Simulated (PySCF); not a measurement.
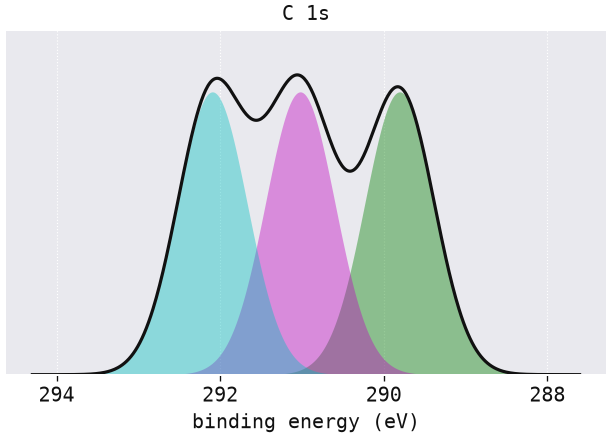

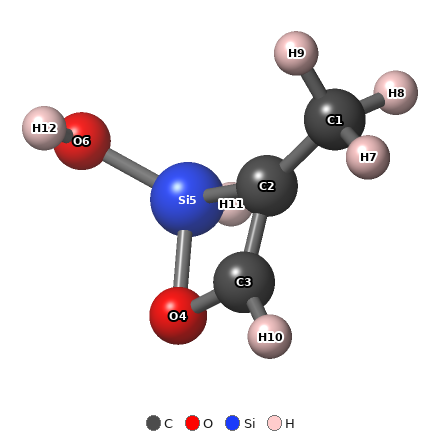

Simulated XPS of C₃H₆O₂Si, SMILES CC1=CO[Si@H]1O. Vertical core-electron binding energies by ΔSCF (SCAN, pcX-1 on the ionised atom, pcseg-1 elsewhere, spin-free X2C; PySCF 2.14.0, at a PBE0-D3(BJ)/def2-SVP geometry (no frequency check)), gas phase, against the vacuum level. One atom of each kind was ionised; within a panel, areas follow the number of like atoms, Gaussians of 1.0 eV full width. Only the regions named are shown.

Which atoms give which peak?

Answer.
```csv
level,atoms,binding energy (eV)
C 1s,C3,292.1
C 1s,C1,291.0
C 1s,C2,289.8
```

How large is the chemical shift across the C 1s region?

Answer. 2.3 eV, from C2 at 289.8 eV to C3 at 292.1 eV.

Run time: the PySCF run behind this (12 atoms in its input) took 44 s (wall time) on one thread of Arm Neoverse V1, with a peak memory of 0.5 GiB. The host was shared with other jobs.
